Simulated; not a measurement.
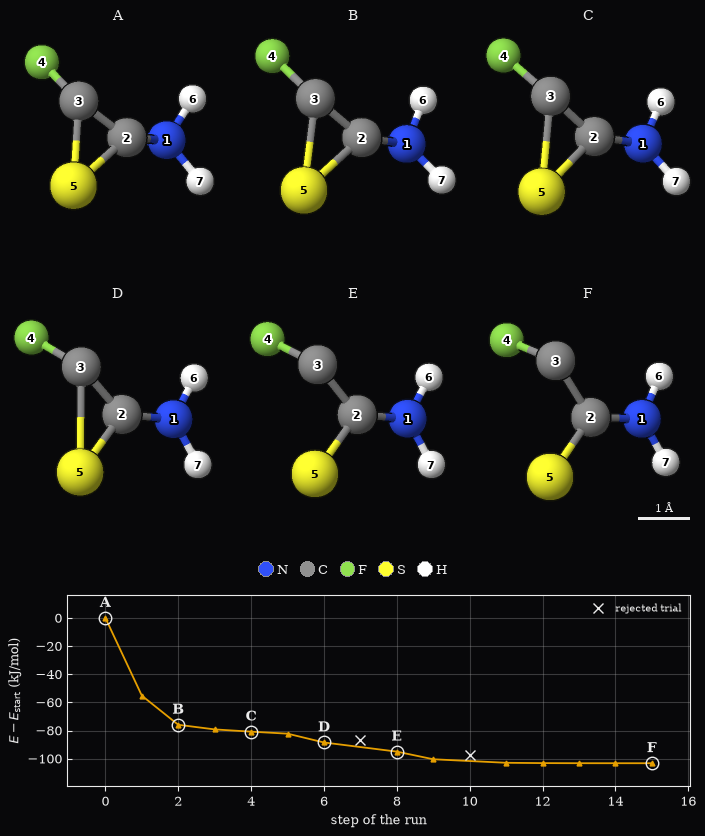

Frames of a relaxation of C2H2FNS, marked on the history of the run. A ball-and-stick model, seen at a tilt.

The run was meant to prepare an end point of a later path (inversion) calculation, from a guessed geometry; whether the relaxed structure still is that end point isn't judged here.

Computed with RKS B3LYP-D4/def2-mTZVP.

Input
```yaml
crystal:
  periodic: [false, false, false]
  atoms:
    - { symbol: "N", position_ang: [-0.5416, 0.8763, 0.39] }
    - { symbol: C, position_ang: [0.2961, 0.0563, -0.1462] }
    - { symbol: C, position_ang: [0.5889, -1.2196, -0.201] }
    - { symbol: F, position_ang: [-0.2398, -2.1473, 0.0207] }
    - { symbol: S, position_ang: [1.0209, -0.3322, -1.6324] }
    - { symbol: H, position_ang: [-0.7192, 0.8106, 1.3772] }
    - { symbol: H, position_ang: [-0.344, 1.8878, 0.1461] }
basis:
  gaussian: { orbitals: def2-mTZVP }
hamiltonian:
  xc: b3lyp
  dispersion: d4
relax:
  f_tol: 0.015
  max_steps: 40
```

Launched with:
```bash
dft run input.yaml --threads 2 --pin off --max-ram 3072MiB --backend cpu --events-out ev --progress --plain --runs-dir out
```

Q: Describe the path.

A: After 13 accepted moves (15 points after the start) the energy has fallen by 103.2 kJ/mol. The largest force component goes from 4.8 to 0.0094 eV/Å. The line search rejected the trial steps at points 7, 10 of the run, counted from 0. The atom that moves furthest after the best rigid fit is C3 (0.39 Å). Largest moves by element: C 0.39 Å, S 0.30 Å, N 0.21 Å, F 0.15 Å, H 0.12 Å. Among the contacts that change: C3–S5 1.739 → 2.338 Å, C2–C3 1.310 → 1.445 Å, C3–F4 1.264 → 1.348 Å, N1–H7 1.059 → 1.011 Å. Bonds break, among them: C3–S5 (1.74 → 2.34 Å). Bond angles that change, for instance: C3–C2–S5 69.2° → 97.3°, C2–C3–F4 124.1° → 110.2°, N1–C2–C3 141.5° → 129.7°. From step 0 to 2: F and H atoms move most (0.17 Å), energy −75.9 kJ/mol. From step 2 to 4: F4 moves most (0.10 Å), energy −4.88 kJ/mol. From step 4 to 6: H7 moves most (0.25 Å), energy −7.69 kJ/mol. From step 6 to 8: F4 moves most (0.06 Å), energy −6.50 kJ/mol. From step 8 to 15: F4 moves most (0.12 Å), energy −8.25 kJ/mol.

```csv
step,"E − E(0), kJ/mol","largest force component, eV/Å",note
0,0.00,4.7642,
1,-55.20,2.5251,
2,-75.90,0.4578,
3,-79.18,0.6064,
4,-80.79,0.3491,
5,-82.21,0.3968,
6,-88.47,1.0855,
7,-86.58,2.3251,rejected
8,-94.97,1.0312,
9,-100.40,0.7691,
10,-97.52,0.8329,rejected
11,-102.91,0.2513,
12,-103.14,0.1208,
13,-103.21,0.0375,
14,-103.22,0.0497,
15,-103.22,0.0094,
```

Cost: the B3LYP-D4/def2-mTZVP relaxation behind this (7 atoms in its input) took 36 s of wall time on 2 threads of Intel Xeon Platinum 8488C (Sapphire Rapids), with a peak memory of 0.22 GiB. The host was shared, and the program was a development build.
